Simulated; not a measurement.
## In2O (model cell, started as cuprite), mode at q = (0, 0, -0.5) of 208.7i cm⁻¹, pattern of space group no. 95: energy from the parent against largest atomic shift, fitted and tested on a withheld row

System: In2O (model cell, started as cuprite), mode at q = (0, 0, -0.5) of 208.7i cm⁻¹, pattern of space group no. 95, 4 O and 8 In in the cell. Cell as run: a = 5.024, b = 5.024, c = 10.048 Å, angles 90.0, 90.0, 90.0°, 12 atoms. From the study “In2O (model cell, started as cuprite): a soft mode frozen in”.

Method: DFT PBEsol, scalar-relativistic, plane waves, PAW. Settings shared by all rows: cutoff 420 eV, Methfessel-Paxton occupations, smearing width 0.2 eV. Each path keeps the symmetry of its pattern, so a lower phase may lie along a pattern not tried. A phonon run warned that its eigensolver left some bands unconverged in a pass. The starting cell was built on a prototype and not taken from a measurement, so the phase need not exist.

Results; the value marked ? is withheld:

```
largest atomic shift (Å)  energy from the parent (meV/atom)
                       0                               0.00
                    0.04                              -0.67
                    0.08                                  ?
                    0.14                              -6.39
                    0.22                             -10.35
                    0.32                              -7.10
                    0.45                              20.05
```

Q: Choose a law, fit it, and give the withheld energy from the parent (largest atomic shift = 0.08 Å).

**Law.** Measured from the parent, where it is zero, the energy is expanded in even powers of the amplitude, as for a mode whose two signs are alike. In symbols, E = c2 u² + c4 u⁴ + c6 u⁶, with energy from the parent in meV/atom.

**Fit.** Least squares on 5 rows gives c2 = -385.634, c4 = 3809.51 and c6 = -6994.

```
largest atomic shift (Å)  computed      fit  computed − fit
                    0.04     -0.67   -0.607          -0.063
                    0.14     -6.39   -6.148          -0.242
                    0.22    -10.35  -10.534           0.184
                    0.32     -7.10   -7.053          -0.047
                    0.45     20.05   20.046           0.004
```

The quadratic term is negative, so the parent is unstable along this mode; the fit's minimum lies at u = 0.247 Å, 10.9 meV/atom down.

**Prediction.** At largest atomic shift = 0.08 Å the law predicts -2.314 meV/atom. The computed value is -2.52 meV/atom, 0.206 below the prediction. The row lies between fitted rows, so this is an interpolation. The miss is 1.5 times the rms residual of the fit, 0.140.

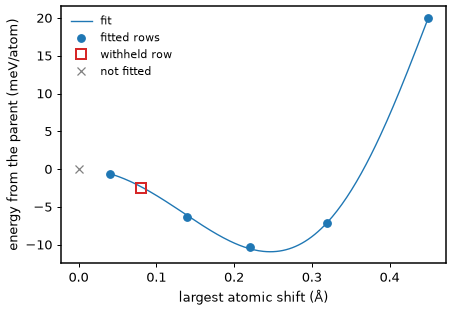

The rows, the fitted law and the withheld row.

Measured cost of this study's runs, whether or not they are used above (PBEsol, In2O, cutoff 420 eV), all on 8 threads of Intel Xeon Platinum 8488C (Sapphire Rapids), shared host:

| run | atoms | k-mesh | q-mesh | runs | wall time |
| --- | --- | --- | --- | --- | --- |
| SCF | 6 | 4×4×4 | – | 1 | 1.6 s |
| cell relaxation | 6 | 8×8×8 | – | 3 | 2.5 to 11 s each |
| DFPT phonons | 6 | 8×8×8 | – | 1 | 28 s |
| DFPT phonons | 6 | 8×8×8 | 2×2×2 | 1 | 2.2 min |
| SCF | 12 | 8×8×4 | – | 16 | 4.1 to 40 s each |
| cell relaxation | 12 | 8×8×4 | – | 1 | 2.1 min |

[Logs are printed without paths, hosts, clocks, repeated set-up lines and the standing remarks that a program may print on its own settings, such as how far it seeks lower states.]

[Hosts, paths, dates, database ids (printed as entryN), source tags and the programs' standing remarks are cut or masked in the printed files.]
